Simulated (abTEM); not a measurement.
# NbRu₃ seen along [001] in a scanning transmission electron microscope

NbRu₃ (space group Pm3̄m, No. 221), a = 3.890 Å. Multislice simulation (abTEM) with 300 keV electrons focused to a probe of 21 mrad half-angle, through 39 Å of crystal along [001], with the atoms at rest. The potential is that of free atoms plus the change by bonding from a PBE density from GPAW (a 450 eV cutoff and 6 × 6 × 6 k-points). The annular bright-field detector collects from 10 to 21 mrad. Symbols in the lower left quarter mark the atom columns.

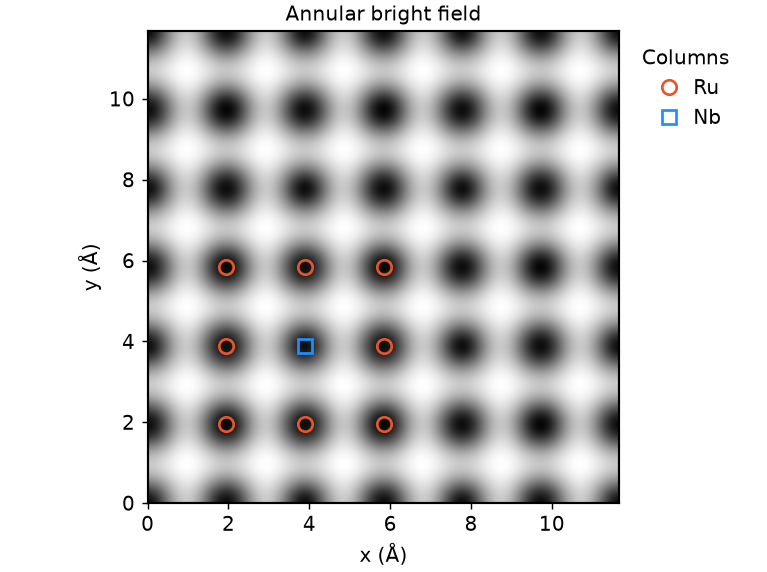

In the annular bright field atoms are dark: the Nb column lies about 26 % under the open gap and Ru about 26 %.

The structure is taken as given: this run doesn't tell whether it is the form that the compound takes at room conditions.

Cost of the run (abTEM, STEM image, NbRu3): 39 s of wall time on 1 thread of Arm Neoverse N1, shared host.
